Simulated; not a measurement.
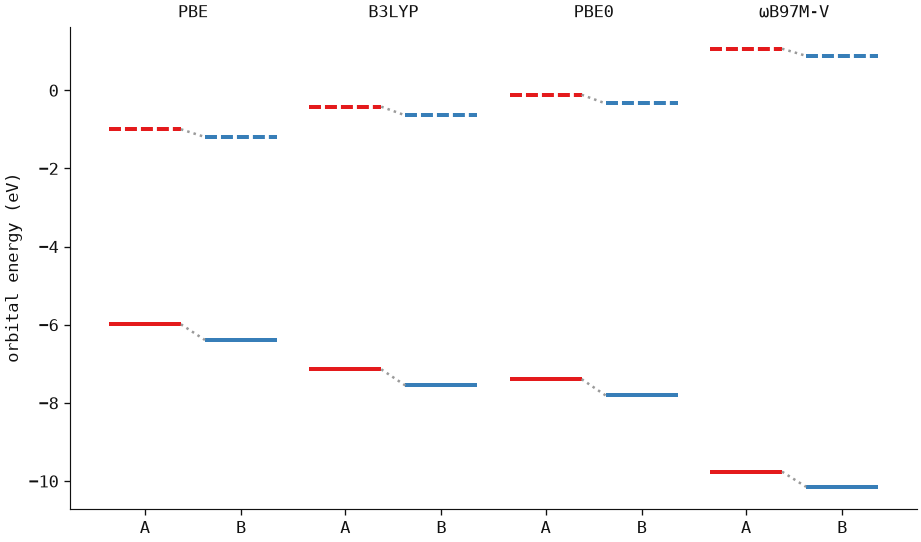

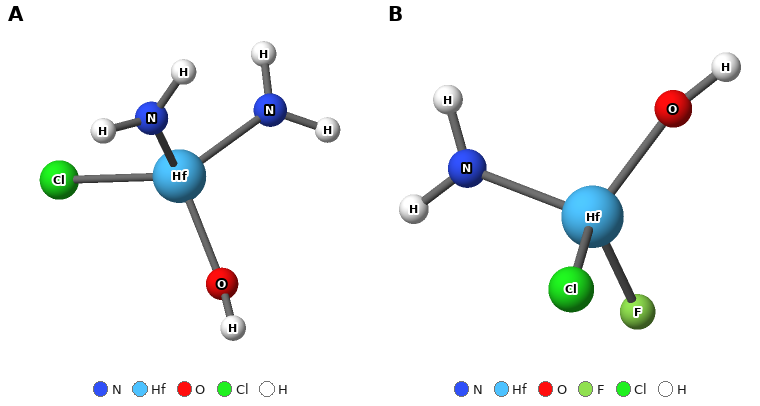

One change: A, HfN₂H₅OCl (SMILES [NH2][Hf]([NH2])([OH])[Cl]), becomes B, HfNH₃OClF (SMILES [NH2][Hf@]([OH])([F])[Cl]). NH₂ on Hf is replaced by F. HOMO (solid) and LUMO (dashed) computed in def2-TZVPP at PBE0-D4/def2-TZVP geometries, both minima by their frequencies, gas phase. Empty levels above zero depend strongly on the basis.

Q: What does the change do to HOMO and LUMO?

A: PBE: the HOMO falls by 0.40 eV, the LUMO falls by 0.20 eV, and the separation goes from 4.99 to 5.19 eV. B3LYP: the HOMO falls by 0.41 eV, the LUMO falls by 0.22 eV, and the separation goes from 6.72 to 6.91 eV. PBE0: the HOMO falls by 0.42 eV, the LUMO falls by 0.22 eV, and the separation goes from 7.28 to 7.47 eV. ωB97M-V: the HOMO falls by 0.39 eV, the LUMO falls by 0.18 eV, and the separation goes from 10.82 to 11.03 eV.

Q: Do the functionals agree on the effect?

A: They agree on the direction for both levels; the HOMO shift lies between −0.42 and −0.39 eV and the LUMO shift between −0.22 and −0.18 eV, while the separations themselves differ by up to 5.8 eV between functionals.

Note: core potentials past krypton; spin-orbit coupling is left out, and with Hf it can shift these values.
